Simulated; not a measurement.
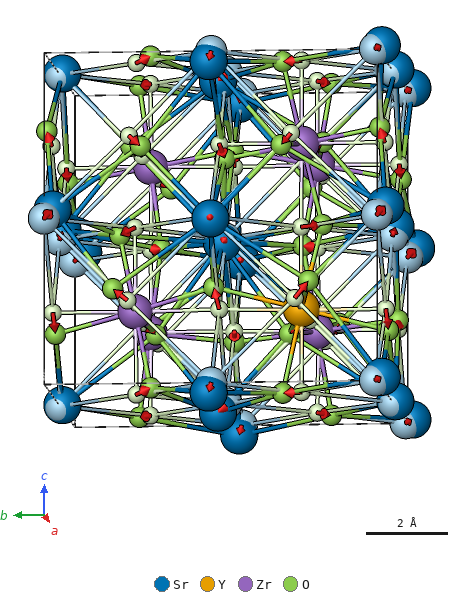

This is a relaxation of a defect cell of composition Sr8YZr6O24. The starting structure is drawn faded, the final one solid; red arrows show the displacements, at their true length.

Style: ball-and-stick. Shown: the cell of the calculation, from a free direction.

Theory: DFT, PBEsol, PAW, plane waves. Settings: plane-wave cutoff 420 eV; k-point mesh 1 × 1 × 1; mesh shifted by (0.25, 0.25, 0.25); collinear spin; atoms relaxed in a fixed cell; force threshold 0.03 eV/Å; at most 80 steps.

### What did the optimiser do to the structure, and how much energy did it gain?

Over 14 accepted moves (16 points after the start) the energy falls by 4.109 eV per cell of the calculation. The largest force component goes from 3.3 to 0.0064 eV/Å. The line search rejected the trial steps at points 9, 13 of the run. An O atom moves most: 0.61 Å roughly along [0 3 −2]. Largest moves by element: O 0.61 Å, Sr 0.47 Å, Zr 0.07 Å, Y 0.04 Å. The lattice vectors keep their values. Among the contacts that change: O–Sr 2.878 → 3.731 Å, O–Sr 2.928 → 3.741 Å, O–Sr 2.919 → 3.730 Å, O–Sr 2.942 → 3.709 Å. Bond angles that change, for instance: Y–O–Zr 179.2° → 147.4°, Y–O–Zr 179.2° → 149.0°, Y–O–Zr 178.4° → 149.3°.

Limits of the set-up: the periodic images lie only 8.3 Å apart, so the values are limited by the cell's size.

Cost: the PBEsol relaxation behind this (39 atoms in its input) took 1.9 min of wall time on 8 threads of Intel Xeon Platinum 8488C. Command: `dft run in.yaml --threads 8 --pin off --max-ram 13300MiB --runs-dir r --events-out ev --progress --plain`. The host was shared, and the program was a development build.
